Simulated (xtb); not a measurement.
**SiPH3BrF (SMILES F[SiH](P)Br): GFN-FF**

What is the energy difference between two shapes of SiPH3BrF at GFN-FF? 

The calculation is run with xtb 6.7.1.

3 further runs of the same task are left out: 3 set aside as unsound or not needed.

## 1. The system as given

SiPH3BrF has 7 atoms, charge 0, and is taken as a singlet. As SMILES, `F[SiH](P)Br`. The shape is that of a GFN2-xTB optimisation. This is one conformer, not always the lowest.

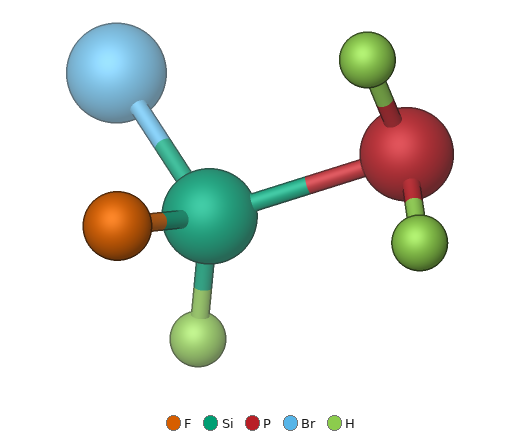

Viewed from a chosen angle; fluorine orange, silicon teal, phosphorus red, bromine blue, hydrogen green.

## 2. Energy and forces at GFN-FF

The input, struc.tmol:

```
$coord
     -1.683103470159     -2.752064847076      1.127807448438  f
     -0.772425553441     -0.714373166892     -0.937474233166  si
      2.155327131442      1.960023936462      0.509356779632  p
     -4.261294616509      1.355613932762     -1.872094979883  br
     -0.055614639848     -2.224793463783     -3.101342926691  h
      0.956088035493      2.334435373534      2.810816432291  h
      3.661004215760      0.041177132256      1.462950376640  h
$end
```

Launch:

```
$ xtb struc.tmol --chrg 0 --uhf 0 --grad --gff > out.txt
```

Output:

```text
* xtb version 6.7.1
[...]
         ::                     SUMMARY                     ::
         :::::::::::::::::::::::::::::::::::::::::::::::::::::
         :: total energy              -0.530013815835 Eh    ::
         :: gradient norm              0.018471135637 Eh/a0 ::
         ::.................................................::
         :: bond energy               -0.537530634463 Eh    ::
         :: angle energy               0.010475614367 Eh    ::
         :: torsion energy             0.000014354432 Eh    ::
         :: repulsion energy           0.033179135735 Eh    ::
         :: electrostat energy        -0.032265166450 Eh    ::
         :: dispersion energy         -0.003819697272 Eh    ::
         :: HB energy                 -0.000000024195 Eh    ::
         :: XB energy                  0.000000000000 Eh    ::
         :: bonded atm energy         -0.000067397989 Eh    ::
         :: external energy            0.000000000000 Eh    ::
         :: add. restraining           0.000000000000 Eh    ::
         :: total charge               0.000000000000 e     ::
[...]
molecular dipole:
                 x           y           z       tot (Debye)
 q only:        0.875       0.644      -0.340       2.893
           -------------------------------------------------
          | TOTAL ENERGY               -0.530013815835 Eh   |
          | GRADIENT NORM               0.018471135637 Eh/α |
           -------------------------------------------------
########################################################################
[WARNING] Runtime exception occurred
-1- gfnff_setup: Could not read topology file.
########################################################################
[...]
```

Standard error:

```text
normal termination of xtb
```

Wall time 0.021 s (1 thread of Intel Xeon Platinum 8375C at 2.90GHz (Ice Lake), shared host).

## 3. The distorted shape: a single-point energy at GFN-FF

The input, xtb.inp:

```
$chrg 0
$spin 0
$end
```

The input, coord:

```
$coord angs
    -0.8936360    -1.5283400     0.5625290  F
    -0.3163760    -0.4290870    -0.4311870  Si
     1.1717490     1.0060690     0.2480540  P
    -2.3164010     0.5795940    -0.8881770  Br
    -0.0226340    -1.1334610    -1.5759450  H
     0.4476770     1.1438450     1.4830720  H
     1.9154920    -0.0524400     0.7451170  H
$end
```

Launch:

```
$ xtb coord --sp --input xtb.inp --gfnff -P 1 > out.txt 2> xtb.err
```

Output:

```text
* xtb version 6.7.1
[...]
         ::                     SUMMARY                     ::
         :::::::::::::::::::::::::::::::::::::::::::::::::::::
         :: total energy              -0.523500001066 Eh    ::
         :: gradient norm              0.060136737458 Eh/a0 ::
         ::.................................................::
         :: bond energy               -0.534143846504 Eh    ::
         :: angle energy               0.012256392990 Eh    ::
         :: torsion energy             0.000021147090 Eh    ::
         :: repulsion energy           0.034283523672 Eh    ::
         :: electrostat energy        -0.032020032422 Eh    ::
         :: dispersion energy         -0.003832086634 Eh    ::
         :: HB energy                 -0.000000051984 Eh    ::
         :: XB energy                  0.000000000000 Eh    ::
         :: bonded atm energy         -0.000065047273 Eh    ::
         :: external energy            0.000000000000 Eh    ::
         :: add. restraining           0.000000000000 Eh    ::
         :: total charge              -0.000000000000 e     ::
[...]
molecular dipole:
                 x           y           z       tot (Debye)
 q only:        0.865       0.685      -0.314       2.916
           -------------------------------------------------
          | TOTAL ENERGY               -0.523500001066 Eh   |
          | GRADIENT NORM               0.060136737458 Eh/α |
           -------------------------------------------------
########################################################################
[WARNING] Runtime exception occurred
-1- gfnff_setup: Could not read topology file.
########################################################################
[...]
```

Standard error:

```text
normal termination of xtb
```

Wall time 0.022 s (1 thread of Intel Xeon Platinum 8375C at 2.90GHz (Ice Lake), shared host).

## 4. Outcome

At GFN-FF:

```
                                            quantity          value
         first shape: steric energy (arbitrary zero)    -0.53001 Eh
    first shape: dipole moment (from atomic charges)         2.89 D
                      first shape: dispersion energy  -10.03 kJ/mol
               first shape: largest force on an atom     0.492 eV/Å
     distorted shape: steric energy (arbitrary zero)    -0.52350 Eh
distorted shape: dipole moment (from atomic charges)         2.92 D
                  distorted shape: dispersion energy  -10.06 kJ/mol
              energy change with the atoms displaced       0.177 eV
```

With the atoms displaced the energy rises by 0.18 eV (17.1 kJ/mol). The first shape isn't relaxed at this level, so the change isn't measured from a minimum. The largest force (first shape) is 0.49 eV/Å: the shape isn't a stationary point for this species at this level.
